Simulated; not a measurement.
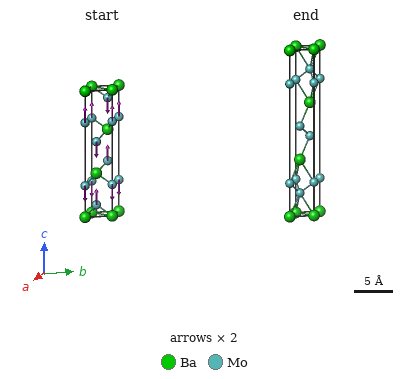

The structure of crystalline BaMo₂ (built on the cadmium chloride_166 type) (coarse preliminary run) before (left) and after (right) a relaxation, at one scale. The purple arrows give the displacements (the part carried along by the change of the cell is left out), 2 times their true length.

A ball-and-stick model of the conventional cell (3 times the calculation's cell), seen slightly off an axis. Lengths and directions refer to the drawn axes.

Case: cadmium chloride type (R-3m, No. 166).

All numbers below come from an electronic-structure code, DFT PBE, scalar-relativistic, plane waves, PAW. Set-up: plane-wave cutoff 420 eV; k-point mesh 6 × 6 × 6; occupations gaussian; smearing width 0.1 eV; no spin polarisation; cell and atoms relaxed; force threshold 0.04 eV/Å; at most 70 steps.

Question: What changed between the two?

Answer: The largest moves relative to the cell, 1.10 Å, are those of Mo atoms. Ba stays in place. The drawn cell changes as follows: a = b 3.758 → 3.345 Å (−11.0 %), c 17.027 → 22.457 Å (+31.9 %); the volume changes by +4.4 %. Near-neighbour distances that change, for instance: Mo–Mo 3.572 → 2.466 Å, Ba–Mo 2.593 → 3.547 Å, Ba–Ba 3.758 → 3.345 Å. New bonds form: Mo–Mo (3.57 → 2.47 Å). Bond angles that change, for instance: Ba–Mo–Ba 92.9° → 56.3°. The space group stays R-3m (No. 166). The energy falls by 2338 meV per atom in 14 accepted moves (17 points after the start). The largest force component goes from 2.4 to 0.028 eV/Å. Pressure: 1.89 GPa at the start and 0.17 GPa at the end. The line search rejected the trial step at point 11 of the run. At 2 points the geometry stayed and the basis and grid were re-selected for the new cell (energy shift of 20.1 meV per atom at most each time).

The PBE cell relaxation behind this (3 atoms in its input) took 72 s (wall time) on one thread of Arm Neoverse V1, with a peak memory of 0.37 GiB. The command was `dft run input.yaml --threads 1 --pin off --max-ram 2560MiB --backend cpu --events-out ev --progress --plain --runs-dir out`. The host was shared, and the program was a development build.
